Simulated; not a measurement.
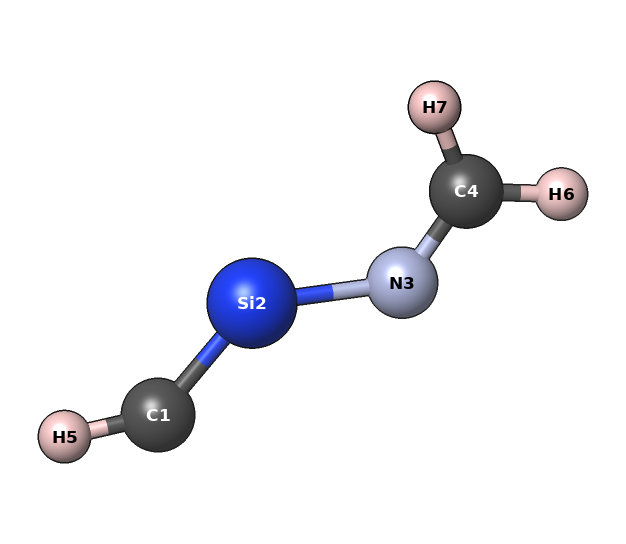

Computed geometry: PBE0-D4/def2-TZVP optimisation. No frequency run is at hand to confirm it as a minimum.

> Describe the coordination of atom 3.

N3 has 2 neighbours (Si2 at 1.72, C4 at 1.26 Å); the arrangement is bent.

> Describe the coordination of atom 2.

Si2 has 2 neighbours (C1 at 1.64, N3 at 1.72 Å); the arrangement is bent.

> Describe the coordination of atom 4.

C4 has 3 neighbours (N3 at 1.26, H6 at 1.09, H7 at 1.10 Å); the arrangement is trigonal planar.

> Describe the coordination of atom 1.

C1 has 2 neighbours (Si2 at 1.64, H5 at 1.08 Å); the arrangement is bent.

> What is the dihedral angle C1–Si2–N3–C4?

180° in size, that is anti.

A run of the PBE0-D4/def2-TZVP calculation behind this (7 atoms in its input) needed 45 s (wall time) on 2 threads of Intel Xeon Platinum 8175M. The host was shared, and the program was a development build.
